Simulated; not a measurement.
# Li(110) / 5.0 Å vacuum / Li(110): how fine must the k-mesh be?, part 2 of 2

How does the current of Li(110) / 5.0 Å vacuum / Li(110) move with the k-mesh?

unnamed code; plane-wave DFT, PBE, PAW files; density and current solved under bias between two reservoirs (Landauer), atoms on ideal sites.

So far. Step 4 (Transmission mesh of span 50 Å): The biased cycles converged, and the potential of a lead differs from one period to the next by at most 28 meV, within some hundredths of an eV as wanted.

### Step 5. Transmission mesh of span 90 Å

This rung takes 10×10 points for the density and 32×32 for the transmission; the ladder names a rung by the width, 90 Å, that the transmission's count times the spacing of lattice rows has to reach.

s

File input.yaml:

```yaml
crystal:
  lattice:
    - [1.755, -2.481944802, 0.0]
    - [1.755, 2.481944802, 0.0]
    - [0.0, 0.0, 63.6750064354]
  atoms:
    - { symbol: Li, position: [0.0, 0.0, 0.1099332437] }
    - { symbol: Li, position: [0.5, 0.5, 0.1489115641] }
    - { symbol: Li, position: [0.0, 0.0, 0.1878898845] }
    - { symbol: Li, position: [0.5, 0.5, 0.2268682049] }
    - { symbol: Li, position: [0.0, 0.0, 0.2658465253] }
    - { symbol: Li, position: [0.5, 0.5, 0.3048248457] }
    - { symbol: Li, position: [0.0, 0.0, 0.3438031661] }
    - { symbol: Li, position: [0.5, 0.5, 0.3827814865] }
    - { symbol: Li, position: [0.0, 0.0, 0.4217598069] }
    - { symbol: Li, position: [0.5, 0.5, 0.4607381273] }
    - { symbol: Li, position: [0.5, 0.5, 0.5392618727] }
    - { symbol: Li, position: [0.0, 0.0, 0.5782401931] }
    - { symbol: Li, position: [0.5, 0.5, 0.6172185135] }
    - { symbol: Li, position: [0.0, 0.0, 0.6561968339] }
    - { symbol: Li, position: [0.5, 0.5, 0.6951751543] }
    - { symbol: Li, position: [0.0, 0.0, 0.7341534747] }
    - { symbol: Li, position: [0.5, 0.5, 0.7731317951] }
    - { symbol: Li, position: [0.0, 0.0, 0.8121101155] }
    - { symbol: Li, position: [0.5, 0.5, 0.8510884359] }
    - { symbol: Li, position: [0.0, 0.0, 0.8900667563] }
kpoints:
  mp_grid: { grid: [10, 10, 1] }
hamiltonian:
  xc: pbe
scf:
  occupations: { method: fermi_dirac, width: 0.1 }
  max_iter: 80
output:
  current_voltage:
    leads: [[4, 6], [14, 16]]
    bias: [0.5]
    kmesh: [32, 32]
    de: 0.036
    electrode_ends: [9, 10]
  write_potential: true
  write_density: true
  volumetric_format: npy
```

Launch:

```sh
$ dft run input.yaml --threads 8 --pin off --max-ram 14336MiB --backend cpu --events-out ev --progress --plain --runs-dir out
```

Numbers of over 12 decimals in the logs are rounded to 6 here.

The log of the run:

```text
[...]
Crystal: 20 atoms, lattice volume = 554.713 Å³
Basis set: ecut = 420 eV, 10753 PW (Γ)
Bands: 50, of which v1, the nominal top of the filled ones, is band 30 counted from 1 (29 counted from 0)
Symmetry: 8 space group operations
[...]
k-points: 31 of 100
[...]
SCF iter   1: F=—  HF=-4092.828857 eV  |F-HF|=—  |Δ(HF+E_count)|=         —  Δρ=8.88e-4  dr2=5.10e-1  ethr=1.77e-3  ⟨swp⟩=13.0  Hψ=10123  notcnv=0  defer=28
[...]
SCF iter   6: F=-4092.827055 eV  HF=-4092.827055 eV  |F-HF|=9.74e-9  |Δ(HF+E_count)|=   1.36e-7  Δρ=1.54e-6  dr2=5.87e-8  ethr=1.67e-10  ⟨swp⟩=19.4  Hψ=6637  notcnv=0
SCF 1 converged in 6 iterations: F = -4092.827055 eV  dr2 = 5.87e-8
[...]
bias +0 V, iteration  1: dr2 3.16e-4 eV, mean Fermi level -0.0015 eV
bias +0 V, iteration  2: dr2 8.75e-6 eV, mean Fermi level 0.0002 eV
bias +0 V, iteration  3: dr2 1.09e-6 eV, mean Fermi level 0.0005 eV
bias +0 V, iteration  4: dr2 2.08e-7 eV, mean Fermi level 0.0007 eV
bias +0 V, iteration  5: dr2 1.08e-8 eV, mean Fermi level 0.0008 eV
bias +0.5 V, iteration  1: dr2 1.03e2 eV, mean Fermi level -0.0165 eV
bias +0.5 V, iteration  2: dr2 2.24e-1 eV, mean Fermi level -0.0063 eV
bias +0.5 V, iteration  3: dr2 1.44e-2 eV, mean Fermi level -0.0023 eV
bias +0.5 V, iteration  4: dr2 8.06e-5 eV, mean Fermi level -0.0027 eV
bias +0.5 V, iteration  5: dr2 1.71e-6 eV, mean Fermi level -0.0025 eV
bias +0.5 V, iteration  6: dr2 6.31e-7 eV, mean Fermi level -0.0025 eV
bias +0.5 V, iteration  7: dr2 2.28e-8 eV, mean Fermi level -0.0025 eV
transmission: 932 of 9282 steps passed
transmission: 1866 of 9282 steps passed
[...]
transmission: 9282 of 9282 steps passed
[...]
SCF converged after 6 iterations
Free energy (F): -4092.827055 eV
[...]
Internal energy: -4092.471156 eV  (E = F + TS)
E sigma→0 (E₀):  -4092.649106 eV
Entropy (-TS):   -0.355900 eV (-17.795 meV/atom)
Fermi energy:    -0.000723 eV
[...]
--- Band table (eV; the first three rows and the last of 31) ---
  k-point 0: bands = [... 26 lower, -2.8916, -2.8678, -2.5341, -2.4960, -2.1053, -2.0450, -1.6095, -1.5136, ... 16 higher]
  k-point 1: bands = [... 26 lower, -2.7518, -2.7283, -2.3935, -2.3560, -1.9632, -1.9039, -1.4646, -1.3704, ... 16 higher]
  k-point 2: bands = [... 26 lower, -2.3344, -2.3120, -1.9753, -1.9396, -1.5424, -1.4863, -1.0379, -0.9493, ... 16 higher]
  k-point 30: bands = [... 26 lower, 0.9996, 1.0153, 1.4431, 1.4664, 1.9819, 2.0147, 2.6150, 2.6594, ... 16 higher]
--- Current–voltage curve ---
[...]
electrodes : end at 29.34 and 34.34 Å
  density    : 87 bands, filled at a thermal energy of 1.000e-1 eV; current at 300 K
[...]
At 0 V the conductance is 1.8724e-5 S, 2.1493e14 S/m².
```

Run time: 6.3 min. Hardware: 8 threads of Arm Neoverse V1, shared host; peak memory 3.3 GiB; 40 min of CPU time.

Numbers from this step:

```yaml
free_energy: -4092.8271 eV
energy_at_zero_smearing: -4092.6491 eV
fermi_energy: -7.23e-4 eV
conductance_at_0_v: 2.15e14 S/m²
conductance_at_0_v_per_cell: 0.2417 G₀
current_at_0p5_v: 8.87e-6 A
voltage_drop_at_0p5_v: 0.4202 V
i_v_at_the_lowest_positive_bias_per_cell: 0.2290 G₀
```

Cell area 8.712 Å². The current through one cell, I by bias:

```
bias (V)  current through one cell, I (μA)
   0.000                                 0
   0.500                              8.87
```

Curves for up to five of the biases; the window between the two Fermi levels is ±V/2. Transmission per spin, zone mean against energy, zero at the mean Fermi level; read off at these points:

```
energy (eV)    0 V  0.5 V
     -0.540      -  0.143
     -0.432      -  0.161
     -0.288  0.190  0.187
     -0.180  0.210  0.207
     -0.072  0.229  0.226
      0.000  0.242  0.237
      0.072  0.253  0.242
      0.180  0.266  0.243
      0.288  0.272  0.245
      0.432      -  0.245
      0.540      -  0.242
```

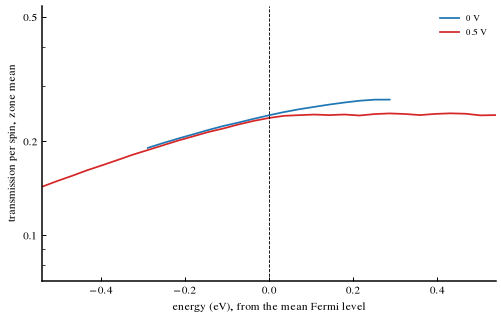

Transmission per spin, zone mean, plotted against energy.

Open channels of the leads at 0 V, zone mean against energy, zero at the Fermi level:

```
energy (eV)  channels left  channels right
     -0.288          0.778           0.778
     -0.252          0.786           0.786
     -0.216          0.794           0.794
     -0.180          0.794           0.794
     -0.144          0.804           0.804
     -0.108          0.819           0.819
     -0.072          0.819           0.819
     -0.036          0.827           0.827
      0.000          0.839           0.839
      0.036          0.858           0.858
      0.072          0.866           0.866
      0.108          0.874           0.874
      0.144          0.886           0.886
      0.180          0.899           0.899
      0.216          0.903           0.903
      0.252          0.917           0.917
      0.288          0.915           0.915
```

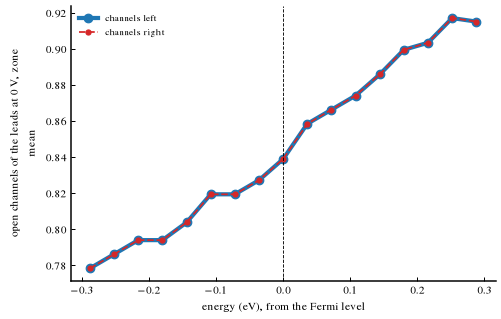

Open channels of the leads at 0 V, zone mean, plotted against energy.

Hartree potential energy less that at 0 V, planar mean, 0.5 V against z:

```
z (Å)  Hartree potential energy less that at 0 V, planar mean, 0.5 V (eV)
    0                                                              4.1e-4
    5                                                               0.236
   10                                                               0.242
   15                                                               0.222
   20                                                               0.215
   25                                                               0.216
   30                                                               0.204
   35                                                              -0.214
   40                                                              -0.208
   45                                                              -0.216
   50                                                              -0.240
   55                                                              -0.252
   60                                                              -0.185
```

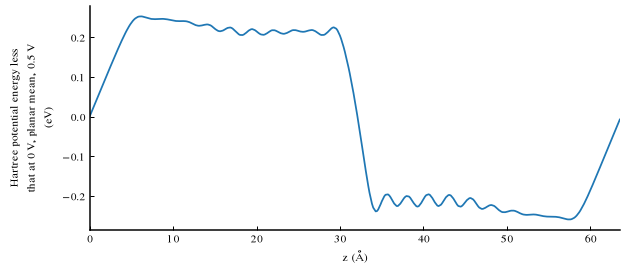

Hartree potential energy less that at 0 V, planar mean, 0.5 V, plotted against z.

The conductance at 0 V is 2.1e14 S/m², 0.83 % over the 2.1e14 S/m² of the last finished run.

### Step 6. The ladder

This step: plane-wave DFT, PBE, PAW files; density and current solved under bias between two reservoirs (Landauer), atoms on ideal sites; current against the mesh across the current.

Current at 0.5 V against span of the transmission's mesh:

```
span of the transmission's mesh (Å)  current at 0.5 V (μA)
                               12.0                   9.18
                               25.0                   8.79
                               50.0                   8.80
                               90.0                   8.87
```

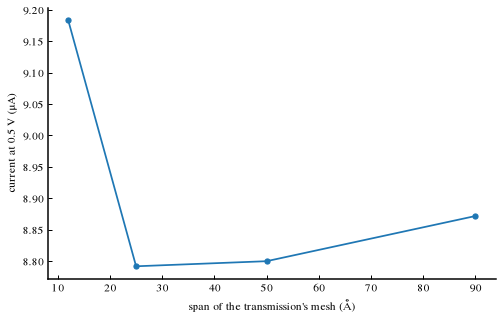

Current at 0.5 V, plotted against span of the transmission's mesh.

The conductance at 0 V by span of the transmission's mesh:

```
span of the transmission's mesh (Å)  conductance at 0 V (S/m²)
                               12.0                     2.3e14
                               25.0                     2.1e14
                               50.0                     2.1e14
                               90.0                     2.1e14
```

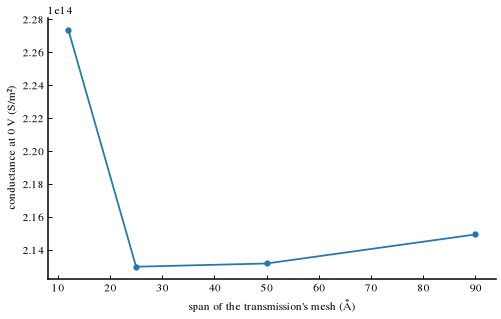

Conductance at 0 V, plotted against span of the transmission's mesh.

### Step 7. Summary of results

```yaml
current_at_0p5_v_least_span_asked_of_the_mesh_across_the_current_50_a: 8.800 µA
current_at_0p5_v_least_span_asked_of_the_mesh_across_the_current_90_a: 8.872 µA
```

What this shows: Over the ladder the current at 0.5 V spans 4.5 %. Against the dearest finished run (6.3 min), the cheapest (36 s) is 3.5 % off in the current and the next-dearest (2.5 min) 0.81 %. The dearest run is a reference, not a converged limit. Both meshes change along the ladder, but the two middle rungs share the density's mesh: between them the current moves by 0.092 %, the effect of the transmission's mesh alone. On every other k-point the current of the dearest run differs by up to 0.065 % (at 0.5 V), a sign, though no proof, that the mesh serves. The drop across the junction at 0.5 V runs from 0.406 to 0.459 V, and the leads' misfit from 22 to 28 meV.

[Logs are printed without paths, hosts, clocks, repeated set-up lines and the standing remarks that a program may print on its own settings, such as how far it seeks lower states.]

[Hosts, paths, dates, database ids (printed as entryN), source tags and the programs' standing remarks are cut or masked in the printed files.]
